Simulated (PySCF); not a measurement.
# CH5AlCl3N: geometry relaxation

System: CH5AlCl3N.
Method: PBE0-D3(BJ)/def2-SVPD geometry optimisation, gas phase (PySCF 2.14.0).

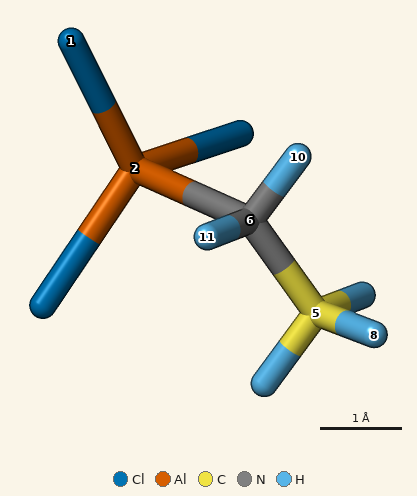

Figure 1. The structure as given in the input (stick view, seen at an oblique angle; atoms are numbered from 1 in the order of the input). Sticks mark near contacts. Bond lengths as drawn: Al–Cl 2.04 to 2.09 Å, Al–N 2.15 Å, C–H 1.10 to 1.11 Å, C–N 1.46 Å and H–N 1.01 to 1.03 Å.

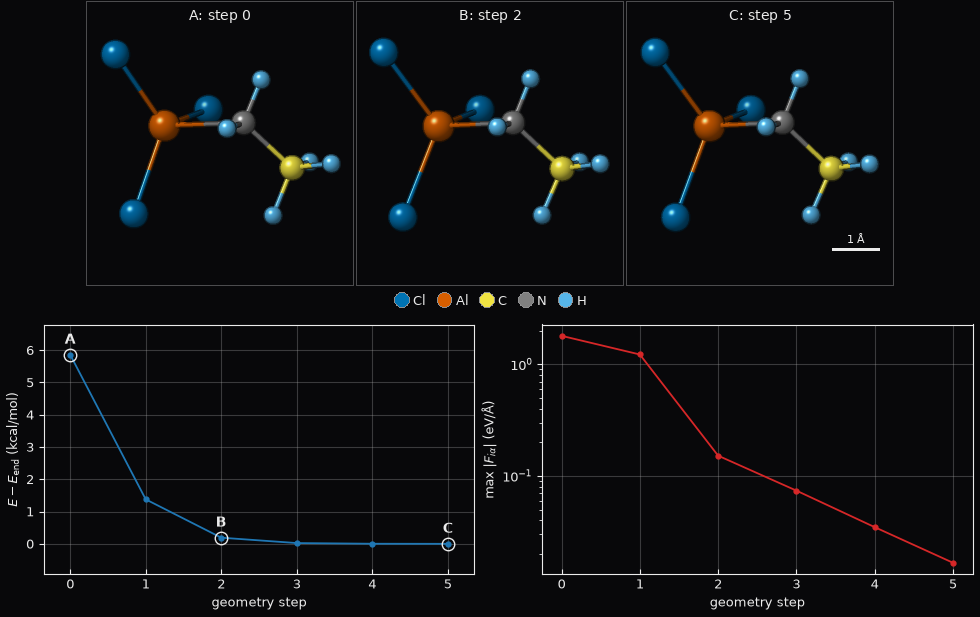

Figure 2. Frames of the relaxation (ball-and-stick view, seen at a tilt) above the curves, on which the letters mark them (steps are counted from 0).

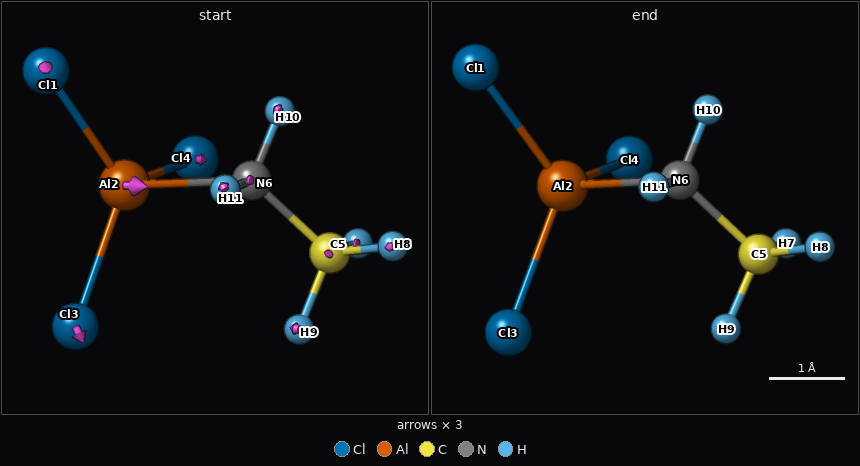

Figure 3. Before (left) and after (right) the relaxation, at one scale (ball-and-stick view, seen at a tilt). The pink arrows give the displacements, magnified 3 times. The largest move after the best rigid fit is that of Al2, 0.13 Å. By element the largest moves are Al 0.13 Å, Cl 0.09 Å, H 0.05 Å, N 0.03 Å, C 0.03 Å. Distances before and after: Al2–N6 2.153 → 1.991 Å, Cl1–Al2 2.037 → 2.130 Å, Al2–Cl3 2.049 → 2.129 Å, Al2–Cl4 2.090 → 2.131 Å. Among the angles that change: Cl3–Al2–N6 99.5° → 102.0°. The energy falls by 5.86 kcal/mol in 5 geometry steps. Largest force component: 1.8 eV/Å at the start, 0.017 eV/Å at the end. (Atoms are counted from 1 in the order of the input.)

These pictures come from the run below.

Input
```
{"job": {"xc": "PBE0", "basis": "def2-SVPD", "d3": "d3bj", "grid": 2, "kind": "geom", "shake": 0.01}, "charge": 0, "multiplicity": 1, "parts": [{"atoms": "0-3", "charge": 0, "multiplicity": 1}, {"atoms": "4-10", "charge": 0, "multiplicity": 1}]}
Cl    -1.544131    -0.004340    -1.080913
Al    -0.167727     0.399907     0.365938
Cl    -0.648680    -0.127789     2.286449
Cl     1.845647     0.375041    -0.194946
C      0.373638     3.236763     1.450770
N     -0.466917     2.527839     0.497663
H      1.431266     3.082531     1.204966
H      0.178091     4.319608     1.464934
H      0.204567     2.837988     2.473552
H     -0.320627     2.902170    -0.423781
H     -1.454817     2.668582     0.734123
```

The first line tells a small driver script what to run in PySCF; the rest is the geometry in Å.

Command:
```bash
OMP_NUM_THREADS=1 python <driver script> task.json out
```

What the program printed
```
step   0  E = -1717.93951578  max force = 0.034977
step   1  E = -1717.94665503  max force = 0.023806
step   2  E = -1717.94854691  max force = 0.002955
step   3  E = -1717.94881306  max force = 0.001437
step   4  E = -1717.94884632  max force = 0.000676
step   5  E = -1717.94885067  max force = 0.000324
optimisation converged
```

Trajectory as extended XYZ (Å, eV, eV/Å), 6 frames, from step=0 to step=5
```
11
Properties=species:S:1:pos:R:3:forces:R:3 step=0 energy=-46747.51532
Cl   -1.5441   -0.0043   -1.0809   -1.1136  -0.3991  -1.2089
Al   -0.1677    0.3999    0.3659    0.6230   1.7986   0.0990
Cl   -0.6487   -0.1278    2.2864   -0.2812  -0.4335   1.3313
Cl    1.8457    0.3750   -0.1950    0.6295  -0.0662  -0.1534
C     0.3736    3.2368    1.4508    0.3378   0.1409   0.8799
N    -0.4669    2.5278    0.4977   -0.3016  -1.0785   0.4684
H     1.4313    3.0825    1.2050   -0.0338  -0.0863  -0.0568
H     0.1781    4.3196    1.4649   -0.0719  -0.0544  -0.0558
H     0.2046    2.8380    2.4735    0.0332   0.0972  -0.4642
H    -0.3206    2.9022   -0.4238   -0.0489   0.1590  -0.6399
H    -1.4548    2.6686    0.7341    0.2276  -0.0775  -0.1997
11
Properties=species:S:1:pos:R:3:forces:R:3 step=1 energy=-46747.70959
Cl   -1.6898    0.0793   -1.0792    0.0557   0.0205   0.0486
Al   -0.2539    0.5844    0.4223    0.2431  -1.2242  -0.0652
Cl   -0.7472   -0.0320    2.4107    0.0364   0.0577  -0.1183
Cl    1.8085    0.4097   -0.1462   -0.1400  -0.0610   0.0310
C     0.4381    3.1752    1.4377    0.1619   0.1101   0.0453
N    -0.4342    2.4718    0.4795   -0.2400   1.1221  -0.0504
H     1.4824    2.9699    1.1778   -0.0155  -0.0138  -0.0252
H     0.2597    4.2566    1.4252   -0.0392   0.0107  -0.0253
H     0.2489    2.7791    2.4383   -0.0422  -0.0336   0.0932
H    -0.2769    2.8215   -0.4690    0.0313  -0.0169   0.0318
H    -1.4146    2.6776    0.6777   -0.0515   0.0283   0.0346
11
Properties=species:S:1:pos:R:3:forces:R:3 step=2 energy=-46747.76107
Cl   -1.6909    0.0258   -1.0902    0.0574   0.0741   0.0568
Al   -0.2472    0.5109    0.4066    0.0733   0.0871  -0.0216
Cl   -0.7404   -0.1063    2.3897    0.0329   0.0990  -0.0865
Cl    1.8039    0.2954   -0.1683   -0.1519   0.0449   0.0513
C     0.4388    3.2187    1.4497   -0.0132  -0.1065  -0.0370
N    -0.4350    2.5173    0.4859   -0.0804  -0.1012  -0.0039
H     1.4820    3.0134    1.1866    0.0094   0.0034   0.0066
H     0.2545    4.2996    1.4345    0.0092   0.0116   0.0099
H     0.2455    2.8201    2.4522   -0.0020   0.0105  -0.0074
H    -0.2744    2.8722   -0.4593    0.0201  -0.0569   0.0339
H    -1.4157    2.7260    0.6874    0.0454  -0.0660  -0.0021
11
Properties=species:S:1:pos:R:3:forces:R:3 step=3 energy=-46747.76832
Cl   -1.6844    0.0569   -1.0994    0.0138   0.0116   0.0433
Al   -0.2485    0.5190    0.4082    0.0739   0.0480  -0.0284
Cl   -0.7256   -0.0579    2.4036   -0.0071   0.0184  -0.0451
Cl    1.7996    0.3206   -0.1632   -0.0611  -0.0049   0.0189
C     0.4370    3.2017    1.4479   -0.0122  -0.0347  -0.0120
N    -0.4395    2.5064    0.4837   -0.0385  -0.0023   0.0104
H     1.4799    2.9933    1.1849   -0.0011  -0.0020   0.0018
H     0.2578    4.2838    1.4364    0.0071   0.0032   0.0037
H     0.2420    2.8020    2.4494   -0.0013   0.0051  -0.0070
H    -0.2771    2.8571   -0.4618    0.0128  -0.0185   0.0076
H    -1.4201    2.7101    0.6852    0.0137  -0.0239   0.0068
11
Properties=species:S:1:pos:R:3:forces:R:3 step=4 energy=-46747.76922
Cl   -1.6869    0.0628   -1.0917   -0.0019   0.0039   0.0016
Al   -0.2432    0.5276    0.4050    0.0348  -0.0236  -0.0192
Cl   -0.7301   -0.0484    2.3960   -0.0029   0.0017   0.0038
Cl    1.8011    0.3229   -0.1654   -0.0210  -0.0050   0.0056
C     0.4367    3.1975    1.4488    0.0007  -0.0013   0.0000
N    -0.4395    2.5059    0.4832   -0.0112   0.0288   0.0009
H     1.4793    2.9882    1.1857    0.0019  -0.0009   0.0030
H     0.2599    4.2801    1.4409    0.0036  -0.0009  -0.0008
H     0.2406    2.7955    2.4488   -0.0016   0.0008   0.0030
H    -0.2763    2.8564   -0.4619    0.0019   0.0054  -0.0026
H    -1.4205    2.7047    0.6854   -0.0045  -0.0089   0.0047
11
Properties=species:S:1:pos:R:3:forces:R:3 step=5 energy=-46747.76934
Cl   -1.6884    0.0665   -1.0927   -0.0045   0.0019  -0.0037
Al   -0.2422    0.5275    0.4023    0.0167  -0.0073  -0.0117
Cl   -0.7304   -0.0474    2.3932   -0.0029  -0.0016   0.0085
Cl    1.8002    0.3186   -0.1683   -0.0069  -0.0034   0.0016
C     0.4370    3.1969    1.4503   -0.0022   0.0003   0.0013
N    -0.4393    2.5071    0.4834    0.0022   0.0112  -0.0015
H     1.4797    2.9872    1.1879    0.0007  -0.0022   0.0017
H     0.2612    4.2796    1.4437    0.0028   0.0000  -0.0009
H     0.2399    2.7940    2.4499   -0.0014   0.0004   0.0009
H    -0.2760    2.8592   -0.4612   -0.0025   0.0061   0.0007
H    -1.4205    2.7039    0.6863   -0.0018  -0.0055   0.0029
```

Summary

| quantity | value |
| --- | --- |
| outcome | converged |
| total energy | −1717.948851 hartree |
| dipole moment | 6.47 D |
| point group | Cs |
| hardware | 1 CPU thread, shared host |
| wall time | 1.7 min |
| peak memory | 0.85 GiB |

Hardware: one thread of Arm Neoverse V2. The machine was shared with other jobs.
